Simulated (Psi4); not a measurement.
## AlCl2F: single-point calculation (part 1 of 2)

- system: AlCl2F, multiplicity 3
- method: OMP2/def2-SVPD, UHF (Psi4 1.11)

The geometry is that of the parent species in another charge or spin state. The geometry comes from this level: PBE0-D4/def2-TZVP.

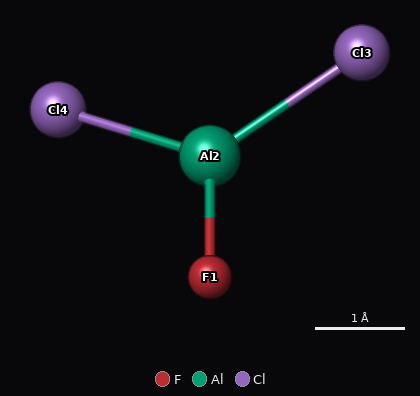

*The structure (ball-and-stick view, seen at a tilt; atoms are numbered from 1 in the order of the input). Sticks mark near contacts.*

Bond lengths as drawn: Al–Cl 2.06 Å and Al–F 1.63 Å.

**Summary**

- outcome: converged
- total energy: −1260.438380 hartree
- SCF energy: −1259.874925 hartree
- MP2 energy: −1260.426573 hartree
- correlation energy: −0.563455 hartree
- basis functions: 101
- ⟨S²⟩: 2.038
- hardware: 1 thread of Intel Xeon @ 2.90GHz (Ice Lake), 64 GiB of memory available, shared host
- wall time: 83 s
- peak memory: 0.39 GiB

**Input file (job.inp)**
```
memory 2200 mb

molecule mol {
  0 3
  F
  Al 1 1.63261
  Cl 2 2.06473 1 119.24288
  Cl 2 2.064736 1 119.24227 3 -179.98797
  symmetry c1
  no_reorient
  no_com
}

set basis def2-SVPD
set reference uhf
set puream true
set e_convergence 1e-09
set d_convergence 1e-08
set scf_type pk
set num_frozen_docc 16
set maxiter 100

E, wfn = energy("omp2", return_wfn=True)
```

Command:
```bash
psi4 job.inp job.out -n 1
```

**Log**
```
Psi4 1.11 release

   => Loading Basis Set <=

    Name: DEF2-SVPD
    Role: ORBITAL
    Keyword: BASIS

         ---------------------------------------------------------
                                   SCF
                              UHF Reference
                        1 Threads,   2098 MiB Core
         ---------------------------------------------------------

  ==> Geometry <==

    Molecular point group: c1
    Full point group: C1

    Geometry (in Angstrom), charge = 0, multiplicity = 3:

       Center              X                  Y                   Z               Mass
    ------------   -----------------  -----------------  -----------------  -----------------
         F            0.000114113126    -0.000004806845    -1.973584053377    18.998403162730
         AL           0.000114113126    -0.000004806845    -0.340974053377    26.981538530000
         CL           0.000114113126    -1.801598843430     0.667673010883    34.968852682000
         CL          -0.000264158510     1.801605163867     0.667656761161    34.968852682000

  Running in c1 symmetry.

  Rotational constants: A =      0.15564  B =      0.07426  C =      0.05027 [cm^-1]
  Rotational constants: A =   4665.91410  B =   2226.32264  C =   1507.17838 [MHz]
  Nuclear repulsion =  244.295380333517159

  Charge       = 0
  Multiplicity = 3
  Electrons    = 56
  Nalpha       = 29
  Nbeta        = 27

  ==> Algorithm <==

  SCF Algorithm Type is PK.
  DIIS enabled.
  MOM disabled.
  Fractional occupation disabled.
  Guess Type is SAD.
  Energy threshold   = 1.00e-09
  Density threshold  = 1.00e-08
  Integral threshold = 1.00e-12

  ==> Primary Basis <==

  Basis Set: DEF2-SVPD
    Blend: DEF2-SVPD
    Number of shells: 41
    Number of basis functions: 101
    Number of Cartesian functions: 109
    Spherical Harmonics?: true
    Max angular momentum: 2

  ==> Integral Setup <==

  Using in-core PK algorithm.
   Calculation information:
      Number of atoms:                   4
      Number of AO shells:              41
      Number of primitives:             77
      Number of atomic orbitals:       109
      Number of basis functions:       101

      Integral cutoff                 1.00e-12
      Number of threads:                 1

  Performing in-core PK
  Using 26537952 doubles for integral storage.
  We computed 328083 shell quartets total.
  Whereas there are 371091 unique shell quartets.

  ==> DiskJK: Disk-Based J/K Matrices <==

    J tasked:                  Yes
    K tasked:                  Yes
    wK tasked:                  No
    Memory [MiB]:             1573
    Schwarz Cutoff:          1E-12

  Minimum eigenvalue in the overlap matrix is 1.2496366279E-03.
  Reciprocal condition number of the overlap matrix is 1.9918143160E-04.
    Using symmetric orthogonalization.

  ==> Pre-Iterations <==

  SCF Guess: Superposition of Atomic Densities via on-the-fly atomic UHF (no occupation information).

   -------------------------
    Irrep   Nso     Nmo
   -------------------------
     A        101     101
   -------------------------
    Total     101     101
   -------------------------

  ==> Iterations <==

                        Total Energy        Delta E     RMS |[F,P]|

   @UHF iter SAD: -1259.42562792452009   -1.25943e+03   0.00000e+00
   @UHF iter   1: -1259.79596141098091   -3.70333e-01   4.03048e-03 ADIIS/DIIS
   @UHF iter   2: -1259.84248603479591   -4.65246e-02   3.00049e-03 ADIIS/DIIS
   @UHF iter   3: -1259.87236897302682   -2.98829e-02   3.13720e-04 ADIIS/DIIS
   @UHF iter   4: -1259.87442513349015   -2.05616e-03   1.08893e-04 ADIIS/DIIS
   @UHF iter   5: -1259.87480346685288   -3.78333e-04   4.28804e-05 DIIS
   @UHF iter   6: -1259.87486612221733   -6.26554e-05   2.23952e-05 DIIS
   @UHF iter   7: -1259.87489432931307   -2.82071e-05   1.48605e-05 DIIS
   @UHF iter   8: -1259.87491289716149   -1.85678e-05   9.22114e-06 DIIS
   @UHF iter   9: -1259.87492025643746   -7.35928e-06   5.92494e-06 DIIS
   @UHF iter  10: -1259.87492376921591   -3.51278e-06   3.32588e-06 DIIS
   @UHF iter  11: -1259.87492496919481   -1.19998e-06   1.68450e-06 DIIS
   @UHF iter  12: -1259.87492521423565   -2.45041e-07   1.65019e-06 DIIS
   @UHF iter  13: -1259.87492521437616   -1.40517e-10   1.66127e-06 DIIS
   @UHF iter  14: -1259.87492520845444    5.92172e-09   1.65229e-06 DIIS
   @UHF iter  15: -1259.87492504988859    1.58566e-07   8.97142e-07 DIIS
   @UHF iter  16: -1259.87492507513002   -2.52414e-08   8.24391e-07 DIIS
   @UHF iter  17: -1259.87492508670357   -1.15735e-08   8.33376e-07 DIIS
   @UHF iter  18: -1259.87492494200797    1.44696e-07   6.91198e-07 DIIS
   @UHF iter  19: -1259.87492471712198    2.24886e-07   2.91028e-07 DIIS
   @UHF iter  20: -1259.87492468737923    2.97428e-08   1.00035e-07 DIIS
   @UHF iter  21: -1259.87492468693813    4.41105e-10   4.46794e-08 DIIS
   @UHF iter  22: -1259.87492468693426    3.86535e-12   1.79860e-08 DIIS
   @UHF iter  23: -1259.87492468693699   -2.72848e-12   9.11655e-09 DIIS
  Energy and wave function converged.

  ==> Post-Iterations <==

   @Spin Contamination Metric:   3.758956997E-02
   @S^2 Expected:                2.000000000E+00
   @S^2 Observed:                2.037589570E+00
   @S   Expected:                1.000000000E+00
   @S   Observed:                1.000000000E+00

    Orbital Energies [Eh]
    ---------------------

    Alpha Occupied:

       1A   -104.896122     2A   -104.896112     3A    -58.534709
       4A    -26.257235     5A    -10.659234     6A    -10.659231
       7A     -8.142628     8A     -8.142608     9A     -8.130107
      10A     -8.130102    11A     -8.126855    12A     -8.126851
      13A     -4.964964    14A     -3.281379    15A     -3.280068
      16A     -3.277107    17A     -1.523039    18A     -1.204205
      19A     -1.194802    20A     -0.701707    21A     -0.652821
      22A     -0.641368    23A     -0.625511    24A     -0.609421
      25A     -0.597624    26A     -0.583749    27A     -0.563746
      28A     -0.550629    29A     -0.175869

    Alpha Virtual:

      30A      0.036982    31A      0.075768    32A      0.089474
      33A      0.096870    34A      0.109938    35A      0.123419
      36A      0.134580    37A      0.146044    38A      0.152290
      39A      0.152993    40A      0.161081    41A      0.165627
      42A      0.194719    43A      0.222688    44A      0.233502
      45A      0.262688    46A      0.291650    47A      0.307319
      48A      0.313444    49A      0.330849    50A      0.331759
      51A      0.341794    52A      0.361981    53A      0.367192
      54A      0.372215    55A      0.391271    56A      0.399583
      57A      0.417908    58A      0.432713    59A      0.452466
      60A      0.511780    61A      0.517176    62A      0.570974
      63A      0.680127    64A      0.689701    65A      0.703193
      66A      0.705992    67A      0.745708    68A      0.812748
      69A      0.870889    70A      0.881147    71A      0.941070
      72A      0.953985    73A      0.987673    74A      1.039045
      75A      1.043816    76A      1.081911    77A      1.139586
      78A      1.140350    79A      1.141270    80A      1.160220
      81A      1.184866    82A      1.197672    83A      1.206618
      84A      1.215964    85A      1.256221    86A      1.271157
      87A      1.275101    88A      1.322249    89A      1.432622
      90A      1.442532    91A      1.642147    92A      1.707970
      93A      1.814438    94A      1.911161    95A      2.173674
      96A      2.561817    97A      3.737874    98A      3.746751
      99A      3.759482   100A      3.782910   101A      3.923055

    Beta Occupied:

       1A   -104.887364     2A   -104.887355     3A    -58.531359
       4A    -26.254751     5A    -10.649578     6A    -10.649569
       7A     -8.122510     8A     -8.122507     9A     -8.122496
      10A     -8.122493    11A     -8.111394    12A     -8.111372
      13A     -4.957321    14A     -3.279216    15A     -3.278130
      16A     -3.273603    17A     -1.515178    18A     -1.128128
      19A     -1.112500    20A     -0.684641    21A     -0.633894
      22A     -0.627390    23A     -0.613088    24A     -0.578291
      25A     -0.546608    26A     -0.536019    27A     -0.413197

    Beta Virtual:

      28A     -0.209897    29A      0.038901    30A      0.098434
      31A      0.102872    32A      0.106533    33A      0.115866
      34A      0.135356    35A      0.135959    36A      0.145451
      37A      0.157276    38A      0.161868    39A      0.163426
      40A      0.173808    41A      0.175839    42A      0.206239
      43A      0.243464    44A      0.244785    45A      0.274899
      46A      0.313522    47A      0.318425    48A      0.325779
      49A      0.345588    50A      0.354732    51A      0.361274
      52A      0.373948    53A      0.380107    54A      0.381839
      55A      0.403011    56A      0.408981    57A      0.434640
      58A      0.439059    59A      0.476910    60A      0.537084
      61A      0.539667    62A      0.579772    63A      0.694094
      64A      0.700072    65A      0.711895    66A      0.721528
      67A      0.760856    68A      0.827322    69A      0.877695
      70A      0.893896    71A      0.954496    72A      0.972759
      73A      0.991573    74A      1.059988    75A      1.060918
      76A      1.089211    77A      1.183618    78A      1.185764
      79A      1.191033    80A      1.194753    81A      1.201610
      82A      1.221514    83A      1.239358    84A      1.250974
      85A      1.269417    86A      1.282492    87A      1.318133
      88A      1.358542    89A      1.462524    90A      1.465492
      91A      1.659432    92A      1.726478    93A      1.815135
      94A      1.915402    95A      2.174123    96A      2.571384
      97A      3.740294    98A      3.746499    99A      3.759413
     100A      3.786718   101A      3.927184

    Final Occupation by Irrep:
              A
    DOCC [    27 ]
    SOCC [     2 ]
    NA   [    29 ]
    NB   [    27 ]

  @UHF Final Energy: -1259.87492468693699

   => Energetics <=

    Nuclear Repulsion Energy =            244.2953803335171585
    One-Electron Energy =               -2231.4608581146712822
    Two-Electron Energy =                 727.2905530942172163
    Total Energy =                      -1259.8749246869369927

  UHF NO Occupations:
  HONO-2 :   27  A 1.9851803
  HONO-1 :   28  A 1.0000000
  HONO-0 :   29  A 1.0000000
  LUNO+0 :   30  A 0.0148197
  LUNO+1 :   31  A 0.0013616
  LUNO+2 :   32  A 0.0010727
  LUNO+3 :   33  A 0.0009137

Computation Completed

Properties will be evaluated at   0.000000,   0.000000,   0.000000 [a0]

Properties computed using the SCF density matrix

 Multipole Moments:

 ------------------------------------------------------------------------------------
     Multipole            Electronic (a.u.)      Nuclear  (a.u.)        Total (a.u.)
 ------------------------------------------------------------------------------------

 L = 1.  Multiply by 2.5417464519 to convert [e a0] to [Debye]
 Dipole X            :          0.0042929           -0.0000761            0.0042168
 Dipole Y            :         -0.0000301            0.0000032           -0.0000269
 Dipole Z            :          0.0421911            0.9556098            0.9978009
 Magnitude           :                                                    0.9978098

 ------------------------------------------------------------------------------------

	total time  =          4 seconds =       0.07 minutes
  Constructing Basis Sets for DFOCC...

   => Loading Basis Set <=

    Name: (DEF2-SVPD AUX)
    Role: JKFIT
    Keyword: DF_BASIS_SCF

   => Loading Basis Set <=

    Name: (DEF2-SVPD AUX)
    Role: RIFIT
    Keyword: DF_BASIS_CC
```
